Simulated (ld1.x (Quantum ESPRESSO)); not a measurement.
## Run report: Pb, pseudopotential generation

- system: lead (Pb, Z = 82), core [Xe] 4f14 5d10, reference valence 6s1 6p3, valence charge 4.
- method: PAW potential, LDA (PZ), scalar-relativistic, made with ld1.x (Quantum ESPRESSO) 7.5

**The input**
```
 &input
   title='Pb', zed=82., rel=1, dft='PZ', iswitch=3,
   config='[Xe] 4f14 5d10 6s1 6p3 6d-2',
   nld=3, rlderiv=3.15, eminld=-3.0, emaxld=5.0, deld=0.02
 /
 &inputp
   pseudotype=3, lpaw=.true., tm=.true., lloc=-1, rcloc=1.65,
   nlcc=.true., new_core_ps=.true.,
   which_augfun='BESSEL', rmatch_augfun=1.50,
   file_pseudopw='Pb.UPF', file_wfcaegen='ae.wfc', file_wfcncgen='nc.wfc', file_beta='beta', file_chi='chi', file_wfcusgen='us.wfc'
 /
5
6S  1  0   1.00   0.00  1.80  2.10  0.0
6S  1  0   0.00   0.05  1.80  2.10  0.0
6P  2  1   3.00   0.00  2.20  2.90  0.0
6P  2  1   0.00   4.85  2.20  2.90  0.0
6D  3  2  -2.00  -0.20  2.50  2.70  0.0
 &test
   configts(1)='6s1 6p3'
 /
```

Run as:
```bash
ld1.x < Pb.in > Pb.out
```

**Output**
```
     Program LD1 v.7.5

     !!!!!!!!!!!!!!!!!!! WARNING !!!!!!!!!!!!!!!!!!!!!!!
     Message from routine ld1_readin:
     US requires at least two energies per channel 6D
     !!!!!!!!!!!!!!!!!!!!!!!!!!!!!!!!!!!!!!!!!!!!!!!!!!!
     --------------------------- All-electron run ----------------------------

     Pb
     scalar relativistic calculation

     atomic number is 82.00
     dft =PZ   lsd =0 sic =0 latt =0  beta=0.20 tr2=1.0E-14
     Exchange-correlation= PZ
                           (   1   1   0   0   0   0   0)
     mesh =1281 r(mesh) =  98.81810 a.u. xmin = -7.00 dx = 0.01250
     1 Ry =  13.60569312 eV, c = 137.03599908

     n l     nl                  e(Ry)          e(Ha)          e(eV)
     1 0     1S 1( 2.00)     -6473.1107     -3236.5553    -88071.1572
     2 0     2S 1( 2.00)     -1157.9893      -578.9947    -15755.2474
     2 1     2P 1( 6.00)      -993.5331      -496.7666    -13517.7071
     3 0     3S 1( 2.00)      -278.0530      -139.0265     -3783.1042
     3 1     3P 1( 6.00)      -230.9138      -115.4569     -3141.7418
     4 0     4S 1( 2.00)       -62.9996       -31.4998      -857.1535
     4 1     4P 1( 6.00)       -47.5500       -23.7750      -646.9508
     3 2     3D 1(10.00)      -182.7970       -91.3985     -2487.0799
     5 0     5S 1( 2.00)       -10.7479        -5.3739      -146.2325
     5 1     5P 1( 6.00)        -6.4500        -3.2250       -87.7561
     4 2     4D 1(10.00)       -29.6766       -14.8383      -403.7700
     4 3     4F 1(14.00)        -9.9282        -4.9641      -135.0803
     5 2     5D 1(10.00)        -1.6885        -0.8442       -22.9725
     6 0     6S 1( 1.00)        -0.9878        -0.4939       -13.4393
     6 1     6P 1( 3.00)        -0.3244        -0.1622        -4.4143

     final scf error:  8.6E-15 reached in  25 iterations

     Etot =  -41740.751867 Ry,  -20870.375933 Ha, -567911.860619 eV

     Ekin =   47182.726369 Ry,   23591.363185 Ha,  641953.695686 eV
     Encl = -104240.760389 Ry,  -52120.380195 Ha,-1418267.796760 eV
     Eh   =   16067.570521 Ry,    8033.785260 Ha,  218610.433734 eV
     Exc  =    -750.288367 Ry,    -375.144184 Ha,  -10208.193279 eV

     normalization and overlap integrals

     s(1S/1S) =  1.000000  <r> =   0.0161  <r2> =    0.0004  r(max) =   0.0099
     s(2S/2S) =  1.000000  <r> =   0.0676  <r2> =    0.0054  r(max) =   0.0575
     s(2P/2P) =  1.000000  <r> =   0.0615  <r2> =    0.0046  r(max) =   0.0476
     s(3S/3S) =  1.000000  <r> =   0.1746  <r2> =    0.0349  r(max) =   0.1622
     s(3P/3P) =  1.000000  <r> =   0.1766  <r2> =    0.0362  r(max) =   0.1622
     s(4S/4S) =  1.000000  <r> =   0.3845  <r2> =    0.1668  r(max) =   0.3609
     s(4P/4P) =  1.000000  <r> =   0.4103  <r2> =    0.1912  r(max) =   0.3842
     s(3D/3D) =  1.000000  <r> =   0.1600  <r2> =    0.0299  r(max) =   0.1311
     s(5S/5S) =  1.000000  <r> =   0.8524  <r2> =    0.8142  r(max) =   0.7833
     s(5P/5P) =  1.000000  <r> =   0.9759  <r2> =    1.0747  r(max) =   0.8766
     s(4D/4D) =  1.000000  <r> =   0.4312  <r2> =    0.2146  r(max) =   0.3890
     s(4F/4F) =  1.000000  <r> =   0.4539  <r2> =    0.2467  r(max) =   0.3476
     s(5D/5D) =  1.000000  <r> =   1.2995  <r2> =    1.9663  r(max) =   1.0707
     s(6S/6S) =  1.000000  <r> =   2.2677  <r2> =    5.8318  r(max) =   1.9509
     s(6P/6P) =  1.000000  <r> =   3.2044  <r2> =   11.9034  r(max) =   2.5684

     ------------------------ End of All-electron run ------------------------

     --------------------- Generating PAW atomic setup --------------------

      Generating local potential from pseudized AE potential:
      Matching radius rcloc =   1.6500

      Local pseudo, rcloc= 1.638 Estimated cut-off energy=     9.37 Ry

      Computing core charge for nlcc:

       r > 1.95 : true rho core
      Core charge pseudized with two Bessel functions
      Integrated core pseudo-charge :  13.90
      Wfc-us  6S rcutus= 2.103  Estimated cut-off energy=    10.40 Ry
      Wfc-us  6S rcutus= 2.103  Estimated cut-off energy=    12.19 Ry
      Wfc-us  6P rcutus= 2.910  Estimated cut-off energy=     9.05 Ry
      Wfc-us  6P rcutus= 2.910  Estimated cut-off energy=     9.70 Ry
      Wfc-us  6D rcutus= 2.700  Estimated cut-off energy=    13.55 Ry

     Required augmentation: BESSEL   radius:    1.500000
     Suggested rho cutoff for augmentation:  44.10 Ry

 %%%%%%%%%%%%%%%%%%%%%%%%%%%%%%%%%%%%%%%%%%%%%%%%%%%%%%%%%%%%%%%%%%%%%%%%%%%%%%
     Error in routine new_paw_hamiltonian (1):
     negative rho
 %%%%%%%%%%%%%%%%%%%%%%%%%%%%%%%%%%%%%%%%%%%%%%%%%%%%%%%%%%%%%%%%%%%%%%%%%%%%%%

     stopping ...
```

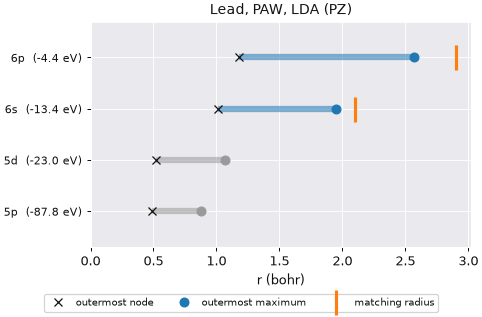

Figure 1. Outer shells of the all-electron reference atom: each bar runs from the outermost node (or the nucleus) to the outermost maximum of u(r); the tick is the radius chosen for the pseudo-wave. Shells without a tick have no pseudo-wave of their own. Levels, nodes and maxima are from ld1.x, scalar-relativistic.

- Radii against the shells: 6s: 2.10 bohr, outside the maximum; 6p: 2.90 bohr, outside the maximum.

**What the run reported**

```tsv
quantity	value
outcome	ended with an error
hardware	1 CPU thread, shared host
```

**Diagnosis**

The generator stopped with the message “new_paw_hamiltonian: negative rho”. In words: the spherical valence density built from the smooth waves and the augmentation charge turned negative at some radius.

Run time: the run behind this lasted 0.15 s of wall time on one thread (processor not recorded).
